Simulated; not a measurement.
Molecular dynamics, with input and output: Ca2Zn2SnSb (part 1 of 2)

Ca2Zn2SnSb (defect cell, 6 atoms in the cell), computed with DFT, revPBE, plane waves, PAW, no spin polarisation.

The structure is a cell with a generated defect. Figures and captions count atoms from 1; the log counts them from 0 in places.

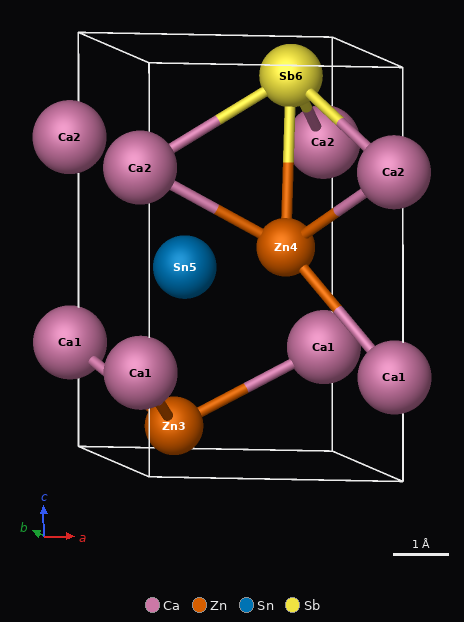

The starting structure (ball-and-stick view of the cell of the calculation, seen slightly off an axis; atoms are numbered from 1 in the order of the input).

Input file
```yaml
crystal:
  lattice:
    - [4.812871, 0.001092, 0.034591]
    - [-2.40549, 3.948079, 0.001846]
    - [0.056684, 0.036219, 7.635231]
  atoms:
    - { symbol: Ca, position: [0.969805, 0.011536, 0.250136] }
    - { symbol: Ca, position: [0.954101, 0.961905, 0.749308] }
    - { symbol: Zn, position: [0.2761, 0.639788, 0.079321] }
    - { symbol: Zn, position: [0.595382, 0.204725, 0.546316] }
    - { symbol: Sn, position: [0.336176, 0.703602, 0.458797] }
    - { symbol: Sb, position: [0.651603, 0.332477, 0.952166] }
kpoints:
  mp_grid: { grid: [4, 4, 2] }
magnetization:
  spin_polarized: false
scf:
  occupations: { method: fermi_dirac, width: 0.05 }
  lower_state_search: standard
hamiltonian:
  pseudopotentials: { kind: paw }
  xc: revpbe
basis:
  ecutwfc: 420
md:
  timestep: 1.5
  n_steps: 40
  ensemble: nve
  temperature: 100.0
  initial_velocities: maxwell_boltzmann
  seed: 903312
```

Launch command:
```bash
dft run input.yaml --threads 2 --pin off --max-ram 2560MiB --backend cpu --events-out ev --progress --plain --runs-dir out
```

What the program printed
```
Warning: md: disabling space-group detection — thermal motion breaks the input geometry's symmetry, so no spatial operation reduces the k-mesh or symmetrises the density; time reversal is kept, so that k and −k are solved as one point where they differ and the mesh holds both, and exact exchange and, on two spinor components, a DFT+U term hold to it where the run has them: on two components no moment then forms, and a state that bears one, which a typed moment (crystal.atoms[].spin; refused beside efield: under a hybrid functional) reaches, can lie lower, under hf by electronvolts; crystal.symmetry.detect: false (a key that needs symmetry detection or time reversal refuses this as the deck is read) with time_reversal: false beside it drops time reversal too
Engine: dft, x86_64-unknown-linux-gnu
Pseudopotentials: kind: paw
Pseudopotential: Ca, paw, valence charge 10, recommended cutoff 420 eV (normal), Ca.paw
Pseudopotential: Zn, paw, valence charge 12, recommended cutoff 420 eV (normal), Zn.paw
Pseudopotential: Sn, paw, valence charge 14, recommended cutoff 420 eV (normal), Sn.paw
Pseudopotential: Sb, paw, valence charge 15, recommended cutoff 420 eV (normal), Sb.paw
Functional definition: revPBE
  parameter kappa = 1.245
  parameter beta = 0.06672455060314922
  exchange = pbe_x(kappa = kappa, mu = beta*pi^2/3)
  correlation = pbe_c(beta = beta)
Crystal: 6 atoms, lattice volume = 145.091 Å³
Basis set: ecut = 420 eV, 2833 PW (Γ), exchange–correlation on 72×64×108 points (8 copies of the dense FFT grid, shifted against one another)
Bands: 44, of which v1, the nominal top of the filled ones, is band 37 counted from 1 (36 counted from 0)
Symmetry: 1 space group operations
k-points: 20 of 32 (time reversal used)
Non-local potential: Ca, projectors of the file, l = 0: 3, l = 1: 2, l = 2: 2
Non-local potential: Zn, projectors of the file, l = 0: 2, l = 1: 2, l = 2: 3, l = 3: 1
Non-local potential: Sn, projectors of the file, l = 0: 2, l = 1: 2, l = 2: 2, l = 3: 2
Non-local potential: Sb, projectors of the file, l = 0: 2, l = 1: 2, l = 2: 2, l = 3: 2
PAW form: soft (Blöchl's): semilocal exchange-correlation on the pseudo side does not see the compensation charge
PAW frozen core: Ca, regenerated for the run's functional, and the local potential with it (the file was generated under x = pbe(κ = 0.804, μ = 0.2195149727645171), c = pbe(β = 0.06672455060314922))
PAW frozen core: Zn, regenerated for the run's functional, and the local potential with it (the file was generated under x = pbe(κ = 0.804, μ = 0.2195149727645171), c = pbe(β = 0.06672455060314922))
PAW frozen core: Sn, regenerated for the run's functional, and the local potential with it (the file was generated under x = pbe(κ = 0.804, μ = 0.2195149727645171), c = pbe(β = 0.06672455060314922))
PAW frozen core: Sb, regenerated for the run's functional, and the local potential with it (the file was generated under x = pbe(κ = 0.804, μ = 0.2195149727645171), c = pbe(β = 0.06672455060314922))
PAW one-centre angular grid: Ca, 110 points (default); XC on 64 Gauss nodes
PAW one-centre angular grid: Zn, 590 points (default); XC on 64 Gauss nodes
PAW one-centre angular grid: Sn, 590 points (default); XC on 64 Gauss nodes
PAW one-centre angular grid: Sb, 590 points (default); XC on 64 Gauss nodes
Initial density: superposition of atomic densities (neutral atoms: chi_scale 0, normalization atom), corrected by the library's trained network
Initial wavefunctions: pseudopotential atomic-orbital guess
Functional: x = revpbe(κ = 1.245, μ = 0.2195149727645171), c = pbe(β = 0.06672455060314922)
SCF iter   1: F=—  HF=-22807.411562 eV  |F-HF|=—  |Δ(HF+E_count)|=         —  Δρ=3.42e-3  dr2=2.61e-2  ethr=1.77e-3  ⟨swp⟩=10.4  Hψ=4587  notcnv=0  defer=1
preconditioner: auto → Kerker (q_TF=auto, 2.433 Å⁻¹)  [metal: Δε(μ)=0.036 eV  Ē_g=14.162 eV  σ=0.050 eV  W_gap=0.17  n_scr=34 (ndim 8)  ℏωp=23.7 eV  f_vac=0.000  D(μ)=4.33/eV (n_scr^D=34)]
SCF iter   2: F=—  HF=-22807.409900 eV  |F-HF|=—  |Δ(HF+E_count)|=   1.66e-3  Δρ=1.86e-3  dr2=1.11e-2  ethr=3.58e-5  ⟨swp⟩=2.0  Hψ=1320  notcnv=0  defer=4
SCF iter   3: F=—  HF=-22807.409538 eV  |F-HF|=—  |Δ(HF+E_count)|=   3.62e-4  Δρ=1.60e-3  dr2=3.23e-3  ethr=1.52e-5  ⟨swp⟩=2.0  Hψ=1254  notcnv=0  defer=4
SCF iter   4: F=—  HF=-22807.408411 eV  |F-HF|=—  |Δ(HF+E_count)|=   1.13e-3  Δρ=3.33e-4  dr2=2.70e-4  ethr=4.42e-6  ⟨swp⟩=2.0  Hψ=1217  notcnv=0  defer=4
SCF iter   5: F=—  HF=-22807.408417 eV  |F-HF|=—  |Δ(HF+E_count)|=   6.39e-6  Δρ=1.43e-4  dr2=5.19e-5  ethr=3.70e-7  ⟨swp⟩=2.7  Hψ=1390  notcnv=0  defer=4
SCF iter   6: F=—  HF=-22807.408424 eV  |F-HF|=—  |Δ(HF+E_count)|=   7.13e-6  Δρ=4.17e-5  dr2=4.37e-6  ethr=7.11e-8  ⟨swp⟩=2.0  Hψ=1238  notcnv=0  defer=4
SCF iter   7: F=—  HF=-22807.408427 eV  |F-HF|=—  |Δ(HF+E_count)|=   2.63e-6  Δρ=1.86e-5  dr2=6.02e-7  ethr=5.99e-9  ⟨swp⟩=2.8  Hψ=1685  notcnv=0  defer=10
SCF iter   8: F=—  HF=-22807.408427 eV  |F-HF|=—  |Δ(HF+E_count)|=   3.31e-7  Δρ=1.89e-5  dr2=3.69e-7  ethr=8.24e-10  ⟨swp⟩=2.0  Hψ=1240  notcnv=0  defer=10
SCF iter   9: F=—  HF=-22807.408427 eV  |F-HF|=—  |Δ(HF+E_count)|=   1.62e-7  Δρ=5.67e-6  dr2=6.26e-8  ethr=5.05e-10  ⟨swp⟩=2.0  Hψ=1223  notcnv=0  defer=10
SCF iter  10: F=—  HF=-22807.408427 eV  |F-HF|=—  |Δ(HF+E_count)|=  6.58e-10  Δρ=1.68e-6  dr2=8.22e-9  ethr=8.57e-11  ⟨swp⟩=2.0  Hψ=1232  notcnv=0  defer=10
SCF iter  11: F=-22807.408427 eV  HF=-22807.408427 eV  |F-HF|=8.73e-11  |Δ(HF+E_count)|=  4.37e-11  Δρ=6.15e-7  dr2=6.95e-10  ethr=8.22e-12  ⟨swp⟩=4.3  Hψ=2841  notcnv=0
SCF 1 converged in 11 iterations: F = -22807.408427 eV  dr2 = 6.95e-10
  greatest PAW one-centre occupation: 0.995 electrons in one spin orbital (limit 2), on the Ca atom at site 1 (counted from 0), in its partial waves of l = 0
md step     0: t =     0.00 fs  T =   100.0 K  F+E_penalty+E_count = -22807.40842710 eV  E_kin = 0.064630 eV  conserved = -22807.34379710 eV  (11 SCF iters)
Initial density: handed on by an earlier stage of this run
Initial wavefunctions: those handed on with the density
iter 1 solved again at ethr=1.20e-7 eV; its pass at ethr=3.10e-3 eV (dr2=8.74e-5 eV) is discarded
SCF iter   1: F=—  HF=-22807.401591 eV  |F-HF|=—  |Δ(HF+E_count)|=         —  Δρ=1.61e-4  dr2=6.40e-5  ethr=1.20e-7  ⟨swp⟩=3.0  Hψ=4627  notcnv=0
preconditioner: auto → Kerker (q_TF=auto, 2.433 Å⁻¹)  [metal: Δε(μ)=0.040 eV  Ē_g=14.148 eV  σ=0.050 eV  W_gap=0.19  n_scr=34 (ndim 8)  ℏωp=23.7 eV  f_vac=0.000  D(μ)=4.47/eV (n_scr^D=34)]
SCF iter   2: F=—  HF=-22807.401580 eV  |F-HF|=—  |Δ(HF+E_count)|=   1.11e-5  Δρ=9.61e-5  dr2=2.49e-5  ethr=8.76e-8  ⟨swp⟩=1.0  Hψ=880  notcnv=0
SCF iter   3: F=—  HF=-22807.401572 eV  |F-HF|=—  |Δ(HF+E_count)|=   8.17e-6  Δρ=2.67e-5  dr2=1.45e-6  ethr=3.42e-8  ⟨swp⟩=2.0  Hψ=1472  notcnv=0
SCF iter   4: F=—  HF=-22807.401572 eV  |F-HF|=—  |Δ(HF+E_count)|=   5.71e-7  Δρ=2.23e-5  dr2=5.99e-7  ethr=1.99e-9  ⟨swp⟩=2.0  Hψ=1236  notcnv=0
SCF iter   5: F=—  HF=-22807.401572 eV  |F-HF|=—  |Δ(HF+E_count)|=   1.95e-7  Δρ=6.47e-6  dr2=9.73e-8  ethr=8.20e-10  ⟨swp⟩=2.0  Hψ=1155  notcnv=0
SCF iter   6: F=-22807.401572 eV  HF=-22807.401572 eV  |F-HF|=6.00e-10  |Δ(HF+E_count)|=   1.33e-8  Δρ=1.63e-6  dr2=5.71e-9  ethr=8.22e-12  ⟨swp⟩=3.4  Hψ=3859  notcnv=0
SCF 2 converged in 6 iterations: F = -22807.401572 eV  dr2 = 5.71e-9
md step     1: t =     1.50 fs  T =    89.5 K  F+E_penalty+E_count = -22807.40157230 eV  E_kin = 0.057815 eV  conserved = -22807.34375770 eV  (6 SCF iters)
[... from here on the SCF iterations and repeated set-up lines of each step are left out, up to the last step ...]
SCF 3 converged in 7 iterations: F = -22807.428887 eV  dr2 = 8.81e-10
md step     2: t =     3.00 fs  T =   131.6 K  F+E_penalty+E_count = -22807.42888740 eV  E_kin = 0.085038 eV  conserved = -22807.34384949 eV  (7 SCF iters)
SCF 4 converged in 7 iterations: F = -22807.488916 eV  dr2 = 4.52e-9
md step     3: t =     4.50 fs  T =   224.1 K  F+E_penalty+E_count = -22807.48891557 eV  E_kin = 0.144855 eV  conserved = -22807.34406043 eV  (7 SCF iters)
SCF 5 converged in 8 iterations: F = -22807.578300 eV  dr2 = 2.96e-9
md step     4: t =     6.00 fs  T =   362.0 K  F+E_penalty+E_count = -22807.57830009 eV  E_kin = 0.233936 eV  conserved = -22807.34436366 eV  (8 SCF iters)
SCF 6 converged in 3 iterations: F = -22807.692186 eV  dr2 = 1.57e-9
md step     5: t =     7.50 fs  T =   537.6 K  F+E_penalty+E_count = -22807.69218552 eV  E_kin = 0.347462 eV  conserved = -22807.34472318 eV  (3 SCF iters)
SCF 7 converged in 3 iterations: F = -22807.824760 eV  dr2 = 3.02e-9
md step     6: t =     9.00 fs  T =   742.2 K  F+E_penalty+E_count = -22807.82475977 eV  E_kin = 0.479659 eV  conserved = -22807.34510052 eV  (3 SCF iters)
SCF 8 converged in 3 iterations: F = -22807.969837 eV  dr2 = 1.51e-9
md step     7: t =    10.50 fs  T =   966.1 K  F+E_penalty+E_count = -22807.96983700 eV  E_kin = 0.624376 eV  conserved = -22807.34546112 eV  (3 SCF iters)
SCF 9 converged in 3 iterations: F = -22808.121389 eV  dr2 = 2.44e-9
md step     8: t =    12.00 fs  T =  1200.1 K  F+E_penalty+E_count = -22808.12138885 eV  E_kin = 0.775610 eV  conserved = -22807.34577870 eV  (3 SCF iters)
SCF 10 converged in 4 iterations: F = -22808.273958 eV  dr2 = 2.88e-9
md step     9: t =    13.50 fs  T =  1435.7 K  F+E_penalty+E_count = -22808.27395787 eV  E_kin = 0.927921 eV  conserved = -22807.34603715 eV  (4 SCF iters)
SCF 11 converged in 9 iterations: F = -22808.422923 eV  dr2 = 8.47e-10
md step    10: t =    15.00 fs  T =  1665.9 K  F+E_penalty+E_count = -22808.42292255 eV  E_kin = 1.076692 eV  conserved = -22807.34623043 eV  (9 SCF iters)
SCF 12 converged in 3 iterations: F = -22808.564616 eV  dr2 = 3.53e-9
md step    11: t =    16.50 fs  T =  1885.0 K  F+E_penalty+E_count = -22808.56461614 eV  E_kin = 1.218256 eV  conserved = -22807.34636044 eV  (3 SCF iters)
SCF 13 converged in 4 iterations: F = -22808.696326 eV  dr2 = 5.11e-10
md step    12: t =    18.00 fs  T =  2088.6 K  F+E_penalty+E_count = -22808.69632583 eV  E_kin = 1.349892 eV  conserved = -22807.34643422 eV  (4 SCF iters)
SCF 14 converged in 3 iterations: F = -22808.816210 eV  dr2 = 5.82e-9
md step    13: t =    19.50 fs  T =  2274.1 K  F+E_penalty+E_count = -22808.81620972 eV  E_kin = 1.469749 eV  conserved = -22807.34646116 eV  (3 SCF iters)
SCF 15 converged in 3 iterations: F = -22808.923170 eV  dr2 = 4.38e-9
md step    14: t =    21.00 fs  T =  2439.6 K  F+E_penalty+E_count = -22808.92317025 eV  E_kin = 1.576719 eV  conserved = -22807.34645150 eV  (3 SCF iters)
SCF 16 converged in 4 iterations: F = -22809.016714 eV  dr2 = 5.82e-10
md step    15: t =    22.50 fs  T =  2584.4 K  F+E_penalty+E_count = -22809.01671405 eV  E_kin = 1.670299 eV  conserved = -22807.34641467 eV  (4 SCF iters)
SCF 17 converged in 4 iterations: F = -22809.096817 eV  dr2 = 1.27e-9
md step    16: t =    24.00 fs  T =  2708.4 K  F+E_penalty+E_count = -22809.09681668 eV  E_kin = 1.750458 eV  conserved = -22807.34635881 eV  (4 SCF iters)
SCF 18 converged in 3 iterations: F = -22809.163798 eV  dr2 = 4.99e-9
md step    17: t =    25.50 fs  T =  2812.2 K  F+E_penalty+E_count = -22809.16379798 eV  E_kin = 1.817506 eV  conserved = -22807.34629170 eV  (3 SCF iters)
SCF 19 converged in 4 iterations: F = -22809.218208 eV  dr2 = 2.21e-9
md step    18: t =    27.00 fs  T =  2896.5 K  F+E_penalty+E_count = -22809.21820825 eV  E_kin = 1.871988 eV  conserved = -22807.34622002 eV  (4 SCF iters)
SCF 20 converged in 4 iterations: F = -22809.260730 eV  dr2 = 1.52e-9
md step    19: t =    28.50 fs  T =  2962.4 K  F+E_penalty+E_count = -22809.26072954 eV  E_kin = 1.914581 eV  conserved = -22807.34614857 eV  (4 SCF iters)
SCF 21 converged in 8 iterations: F = -22809.292104 eV  dr2 = 5.88e-9
md step    20: t =    30.00 fs  T =  3011.0 K  F+E_penalty+E_count = -22809.29210401 eV  E_kin = 1.946025 eV  conserved = -22807.34607900 eV  (8 SCF iters)
SCF 22 converged in 4 iterations: F = -22809.313098 eV  dr2 = 9.40e-10
md step    21: t =    31.50 fs  T =  3043.6 K  F+E_penalty+E_count = -22809.31309758 eV  E_kin = 1.967087 eV  conserved = -22807.34601096 eV  (4 SCF iters)
SCF 23 converged in 4 iterations: F = -22809.324493 eV  dr2 = 1.03e-9
md step    22: t =    33.00 fs  T =  3061.3 K  F+E_penalty+E_count = -22809.32449317 eV  E_kin = 1.978550 eV  conserved = -22807.34594335 eV  (4 SCF iters)
SCF 24 converged in 4 iterations: F = -22809.327100 eV  dr2 = 2.09e-9
md step    23: t =    34.50 fs  T =  3065.5 K  F+E_penalty+E_count = -22809.32709994 eV  E_kin = 1.981226 eV  conserved = -22807.34587412 eV  (4 SCF iters)
SCF 25 converged in 5 iterations: F = -22809.321768 eV  dr2 = 1.56e-9
md step    24: t =    36.00 fs  T =  3057.4 K  F+E_penalty+E_count = -22809.32176814 eV  E_kin = 1.975966 eV  conserved = -22807.34580188 eV  (5 SCF iters)
SCF 26 converged in 4 iterations: F = -22809.309396 eV  dr2 = 2.89e-9
md step    25: t =    37.50 fs  T =  3038.3 K  F+E_penalty+E_count = -22809.30939573 eV  E_kin = 1.963666 eV  conserved = -22807.34572956 eV  (4 SCF iters)
SCF 27 converged in 5 iterations: F = -22809.290884 eV  dr2 = 2.62e-9
md step    26: t =    39.00 fs  T =  3009.8 K  F+E_penalty+E_count = -22809.29088423 eV  E_kin = 1.945217 eV  conserved = -22807.34566765 eV  (5 SCF iters)
SCF 28 converged in 5 iterations: F = -22809.267021 eV  dr2 = 1.87e-9
md step    27: t =    40.50 fs  T =  2972.9 K  F+E_penalty+E_count = -22809.26702068 eV  E_kin = 1.921396 eV  conserved = -22807.34562421 eV  (5 SCF iters)
SCF 29 converged in 5 iterations: F = -22809.238396 eV  dr2 = 1.84e-9
md step    28: t =    42.00 fs  T =  2928.7 K  F+E_penalty+E_count = -22809.23839648 eV  E_kin = 1.892804 eV  conserved = -22807.34559266 eV  (5 SCF iters)
SCF 30 converged in 4 iterations: F = -22809.205472 eV  dr2 = 2.86e-9
md step    29: t =    43.50 fs  T =  2877.8 K  F+E_penalty+E_count = -22809.20547188 eV  E_kin = 1.859910 eV  conserved = -22807.34556191 eV  (4 SCF iters)
SCF 31 converged in 9 iterations: F = -22809.168693 eV  dr2 = 8.84e-10
md step    30: t =    45.00 fs  T =  2820.9 K  F+E_penalty+E_count = -22809.16869272 eV  E_kin = 1.823165 eV  conserved = -22807.34552779 eV  (9 SCF iters)
SCF 32 converged in 4 iterations: F = -22809.128543 eV  dr2 = 3.68e-9
md step    31: t =    46.50 fs  T =  2758.9 K  F+E_penalty+E_count = -22809.12854318 eV  E_kin = 1.783052 eV  conserved = -22807.34549108 eV  (4 SCF iters)
SCF 33 converged in 4 iterations: F = -22809.085542 eV  dr2 = 7.52e-10
md step    32: t =    48.00 fs  T =  2692.4 K  F+E_penalty+E_count = -22809.08554244 eV  E_kin = 1.740089 eV  conserved = -22807.34545310 eV  (4 SCF iters)
SCF 34 converged in 4 iterations: F = -22809.040227 eV  dr2 = 1.17e-9
md step    33: t =    49.50 fs  T =  2622.3 K  F+E_penalty+E_count = -22809.04022731 eV  E_kin = 1.694812 eV  conserved = -22807.34541484 eV  (4 SCF iters)
SCF 35 converged in 3 iterations: F = -22808.993138 eV  dr2 = 1.79e-9
md step    34: t =    51.00 fs  T =  2549.5 K  F+E_penalty+E_count = -22808.99313768 eV  E_kin = 1.647760 eV  conserved = -22807.34537728 eV  (3 SCF iters)
SCF 36 converged in 3 iterations: F = -22808.944806 eV  dr2 = 2.19e-9
```

Cost: the run behind this (6 atoms in its input) took 2.6 min of wall time on 2 threads of Intel Xeon Platinum 8375C (Ice Lake), with a peak memory of 0.56 GiB. The host was shared, so the time is rough. The program was a development build.
